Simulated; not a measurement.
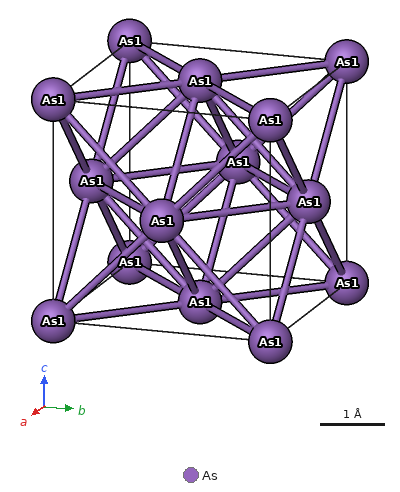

The input geometry (ball-and-stick view of the cell 4 times as large as that of the calculation, set on its symmetry axes, seen slightly off an axis; atoms are numbered from 1 in the order of the input). Near neighbours in the crystal (not all of them lie inside the picture): As has 12 As at 2.55 Å.

Run report: As, single-point calculation

As (Fm-3m, 1 atom in the cell), computed with DFT, PBE, PAW with the program's default frozen-core files, scalar-relativistic, no spin polarisation.

Its volume is 0.60 times that of the source entry. It belongs to a series of runs on one base structure; here: volume scaled by 0.603, to set the pressure. Figures and captions count atoms from 1; the log counts them from 0 in places.

### The input
```yaml
crystal:
  lattice:
    - [0.0, 1.7996845688, 1.7996845688]
    - [1.7996845688, 0.0, 1.7996845688]
    - [1.7996845688, 1.7996845688, 0.0]
  atoms:
    - { symbol: As, position: [0.0, 0.0, 0.0] }
kpoints:
  mp_grid: { grid: [18, 18, 18] }
scf:
  occupations: { method: fermi_dirac, width: 0.05 }
hamiltonian:
  xc: pbe
  pseudopotentials: { kind: paw }
output:
  forces: true
  stress: true
  eigenvalues: true
```

Machine: 1 thread of Intel Xeon (Granite Rapids), 64 GiB of memory available, shared host.

Launch command:
```bash
dft run input.yaml --threads 1 --pin off --max-ram 3584MiB --backend cpu --events-out ev --progress --plain --runs-dir out
```

### What the program printed
```
Engine: dft, x86_64-unknown-linux-gnu
Pseudopotentials: kind: paw
Pseudopotential: As, paw, valence charge 15, recommended cutoff 420 eV (normal), As.paw
Functional definition: PBE
  parameter kappa = 0.804
  parameter beta = 0.06672455060314922
  exchange = pbe_x(kappa = kappa, mu = beta*pi^2/3)
  correlation = pbe_c(beta = beta)
Crystal: 1 atoms, lattice volume = 11.658 Å³
Basis set: ecut = 420 eV, 259 PW (Γ), exchange–correlation on 36×36×36 points (8 copies of the dense FFT grid, shifted against one another)
Bands: 12, of which v1, the nominal top of the filled ones, is band 8 counted from 1 (7 counted from 0)
Symmetry: 48 space group operations
Space group: Fm-3m (ITA 225), of the structure as read, at distance tolerance 2.3e-5 Å
k-points: 195 of 5832
Non-local potential: As, projectors of the file, l = 0: 2, l = 1: 2, l = 2: 3, l = 3: 1
PAW form: soft (Blöchl's): semilocal exchange-correlation on the pseudo side does not see the compensation charge
PAW one-centre angular grid: As, 590 points (default); XC on 64 Gauss nodes
Initial density: superposition of atomic densities (neutral atoms: chi_scale 0, normalization atom), corrected by the library's trained network
Initial wavefunctions: pseudopotential atomic-orbital guess
Functional: x = pbe(κ = 0.804, μ = 0.2195149727645171), c = pbe(β = 0.06672455060314922)
SCF iter   1: F=—  HF=-4853.788997 eV  |F-HF|=—  |Δ(HF+E_count)|=         —  Δρ=5.62e-3  dr2=3.21e-3  ethr=1.77e-3  ⟨swp⟩=5.4  Hψ=13830  notcnv=0
preconditioner: auto → none  [metal: Δε(μ)=0.091 eV  Ē_g=38.721 eV  σ=0.050 eV  W_gap=0.42  n_scr=0 (ndim 8)  ℏωp=42.1 eV  f_vac=0.000  D(μ)=0.40/eV (n_scr^D=0)]
SCF iter   2: F=—  HF=-4853.787459 eV  |F-HF|=—  |Δ(HF+E_count)|=   1.54e-3  Δρ=2.44e-3  dr2=5.74e-4  ethr=2.14e-5  ⟨swp⟩=2.1  Hψ=4835  notcnv=0  defer=95
SCF iter   3: F=—  HF=-4853.787183 eV  |F-HF|=—  |Δ(HF+E_count)|=   2.76e-4  Δρ=1.70e-4  dr2=1.12e-6  ethr=3.83e-6  ⟨swp⟩=2.9  Hψ=3561  notcnv=0  defer=95
SCF iter   4: F=—  HF=-4853.787185 eV  |F-HF|=—  |Δ(HF+E_count)|=   1.33e-6  Δρ=4.68e-5  dr2=6.23e-8  ethr=7.44e-9  ⟨swp⟩=2.3  Hψ=3538  notcnv=0  defer=95
iter 5 did not close the SCF: its close was put off for the readings that it lacked (scf_convergence_deferred on its scf_iter line)
SCF iter   5: F=-4853.787185 eV  HF=-4853.787185 eV  |F-HF|=9.20e-9  |Δ(HF+E_count)|=   1.40e-7  Δρ=6.53e-6  dr2=3.06e-9  ethr=4.15e-10  ⟨swp⟩=2.1  Hψ=3578  notcnv=0  defer=95
SCF iter   6: F=-4853.787185 eV  HF=-4853.787185 eV  |F-HF|=4.20e-10  |Δ(HF+E_count)|=   4.44e-9  Δρ=8.60e-7  dr2=6.19e-11  ethr=2.04e-11  ⟨swp⟩=3.0  Hψ=8361  notcnv=0
SCF 1 converged in 6 iterations: F = -4853.787185 eV  dr2 = 6.19e-11
  greatest PAW one-centre occupation: 1.000 electrons in one spin orbital (limit 2), on the As atom at site 0 (counted from 0), in its partial waves of l = 2
SCF converged after 6 iterations
Free energy (F): -4853.787185 eV
Harris-Foulkes:  -4853.787185 eV  (|F-HF|=4.20e-10)
Internal energy: -4853.783880 eV  (E = F + TS)
E sigma→0 (E₀):  -4853.785532 eV
Entropy (-TS):   -0.003305 eV (-3.305 meV/atom)
Fermi energy:    23.234125 eV
--- Per-component energies (eV) ---
  E_band       = -60.941112
  E_kinetic    = 114.078554
  E_local      = -978.272505  (includes V_loc(G=0)·N_el)
  E_nonlocal   = -670.149321
  E_hartree    = 662.981360
  E_xc         = -84.526188
  E_vxc        = -86.282535  (∫ρ·V_xc dr)
  E_paw        = -1834.397044  (= ΣΔE_a)
  E_vpaw       = 233.721556  (= ΣTr[D̂ρ^β])
  E_aug_tail   = 0.000008  (compensation charges beyond the density's cutoff)
  E_ewald      = -2063.498745
  E_smearing   = -0.003305  (= −TS)
  E_closure    = 0.000000  (closes the sum)
  Σ components = -4853.787185   (vs F -4853.787185, Δ=0.00e0)
--- Forces (eV/Å), atoms counted from 1 ---
  atom   1  As     0.00000000     0.00000000    -0.00000000
  max |Σ_I F_I| component: 6.57e-32 eV/Å
--- Stress (GPa, compression-positive) ---
      118.449892       0.000000       0.000000
        0.000000     118.449892       0.000000
        0.000000      -0.000000     118.449892
  P = ⅓ Tr σ = 118.4499 GPa (1184.499 kbar)
--- Band table (eV; the first three rows and the last of 195) ---
  k-point 0: bands = ["-13.6551", "-13.6551", "-13.6551", "-13.5557", "-13.5557", "2.3436", "33.9233", "33.9233", "33.9233", "38.2919", "38.2919", "38.2919"]
  k-point 1: bands = ["-13.6550", "-13.6519", "-13.6519", "-13.5559", "-13.5559", "2.4527", "32.4664", "33.6481", "33.6481", "37.6058", "38.7146", "38.7146"]
  k-point 2: bands = ["-13.6551", "-13.6435", "-13.6435", "-13.5557", "-13.5557", "2.7802", "29.6416", "33.0442", "33.0442", "37.2665", "39.6979", "39.6979"]
  k-point 194: bands = ["-13.6442", "-13.6397", "-13.5833", "-13.5200", "-13.4436", "15.5139", "16.2881", "17.6271", "19.4047", "38.2853", "38.6837", "42.3451"]
```

### Results in brief

- outcome: converged
- space group (tolerance 0.01 Å): Fm-3m (225)
- electrons treated: 15
- free energy: −4853.7872 eV
- Fermi energy: 23.234 eV
- pressure: 118.45 GPa
- largest force (length of the vector): under 0.001 eV/Å
- wall time: 0.89 s
- peak memory: 0.34 GiB

The cell is under a pressure of 118 GPa at this level, so it is not at its equilibrium volume.
